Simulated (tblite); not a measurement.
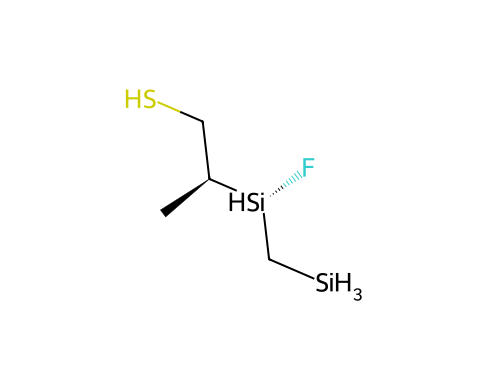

Figure made from data computed with tblite.

Skeletal drawing of a molecule.

Write the SMILES.

C[C@@H](CS)[Si@H](F)C[SiH3]

What is the molecular formula?

C4H13FSSi2.

An optimisation with GFN2-xTB gave a structure of which point group?

C1.

Timing: the GFN2-xTB harmonic vibrations run behind this (21 atoms in its input) took 3.7 s (wall time) on one thread of Intel Xeon at 2.5 GHz, with a peak memory of 0.18 GiB. The host was shared with other jobs, which can slow a run.
